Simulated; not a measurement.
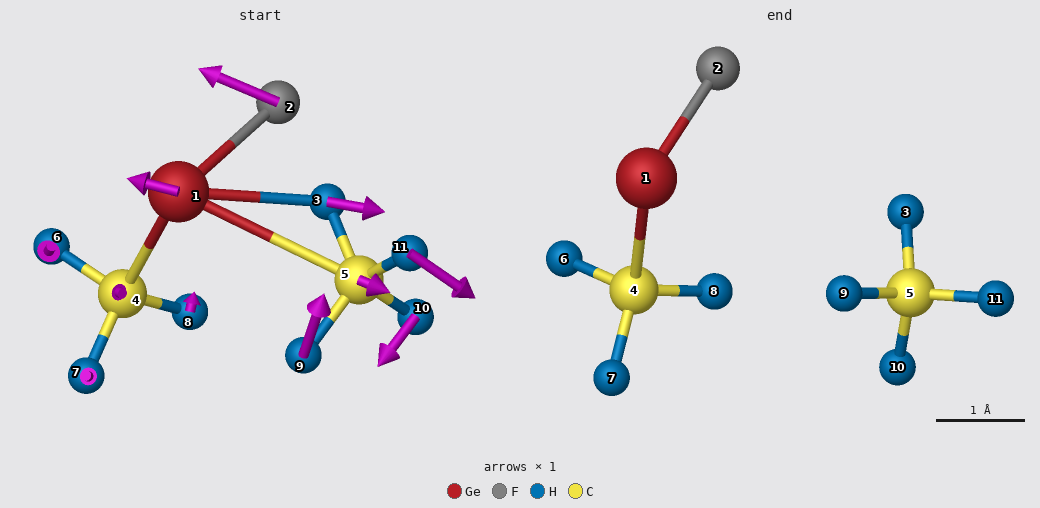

The structure of C$_{2}$H$_{7}$FGe (started from a transition state, displaced along its imaginary mode) before (left) and after (right) a relaxation, at one scale. The purple arrows give the displacements, at their true length.

Style: ball-and-stick. Shown at a tilt.

Level of theory: RKS PBE0-D4/def2-TZVP. Set-up: force threshold 0.005 eV/Å; at most 200 steps.

Summarise the run.

The largest move after the best rigid fit is that of F2, 1.00 Å. Largest moves by element: F 1.00 Å, H 0.96 Å, Ge 0.63 Å, C 0.40 Å. Some distances before and after: Ge1–H3 1.784 → 3.011 Å, Ge1–C5 2.307 → 3.314 Å, Ge1–F2 1.906 → 1.770 Å, C5–H9 1.120 → 1.094 Å. Bonds break, among them: Ge1–C5 (2.31 → 3.31 Å), Ge1–H3 (1.78 → 3.01 Å). Bond angles that change, for instance: H3–C5–H9 125.0° → 110.4°, H3–C5–H10 98.6° → 109.9°, H9–C5–H10 103.6° → 109.6°. After 37 accepted moves (44 points after the start) the energy has fallen by 1.190 eV. Largest force component: 2 eV/Å at the start, 0.0049 eV/Å at the end. The line search rejected the trial steps at points 15, 17, 23, 26, 32, 33, 43 of the run, counted from 0. The forces were under the threshold at step 34 (counted from 0), but the run went on from there.

The PBE0-D4/def2-TZVP run behind this (11 atoms in its input) took 64 s on 8 threads of Arm Neoverse V1. Command: `dft run in.yaml --threads 8 --pin off --events-out ev --progress --plain --max-ram 19148MiB`. The host was shared, so the time is rough. The program was a development build.
